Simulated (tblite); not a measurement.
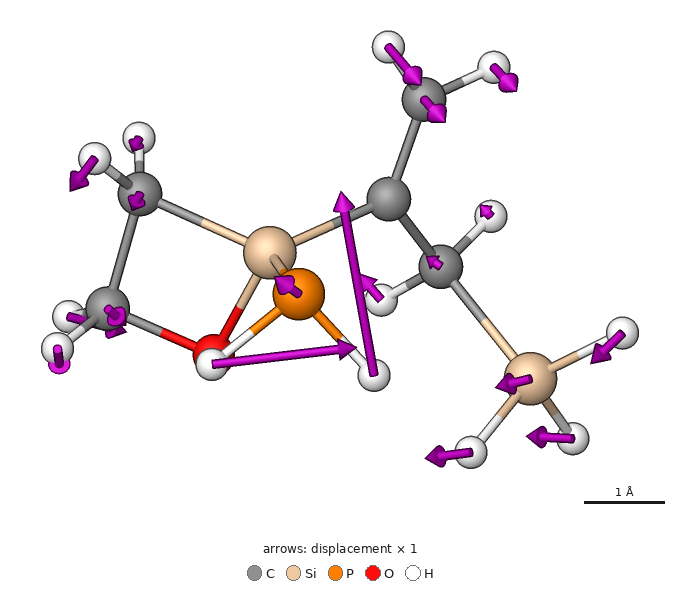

This is a relaxation of C5H13OPSi2. The starting structure is drawn; purple arrows show the displacements, at their true length. The two geometries are superimposed by the best rigid fit.

Style: ball-and-stick. Shown at a tilt.

Method: GFN2-xTB geometry optimisation, gas phase in tblite 0.8.0. 

Atoms of which element are displaced furthest, and by how much?

Answer. Hydrogen: up to 2.47 Å, against 0.60 Å for carbon.

Describe the change and its energy.

Answer. An H atom moves most after the best rigid fit: 2.47 Å. By element the largest moves are H 2.47 Å, C 0.60 Å, Si 0.53 Å, P 0.49 Å, O 0.31 Å. Near-neighbour distances that change, for instance: C–Si 1.834 → 1.916 Å, P–Si 2.181 → 2.249 Å, C–Si 1.841 → 1.898 Å, C–O 1.455 → 1.424 Å. Bond angles that change, for instance: C–C–Si 116.5° → 110.7°, Si–P–H 97.5° → 92.9°, Si–C–H 106.0° → 109.8°. Among other motions, torsion angles change about P–Si by about 95°, C–Si by about 30°. After 185 geometry steps the energy has fallen by 43.8 kJ/mol. Cost: 4 s on 1 thread of Intel(R) Xeon(R) Platinum 8259CL CPU @ 2.50GHz (shared host).
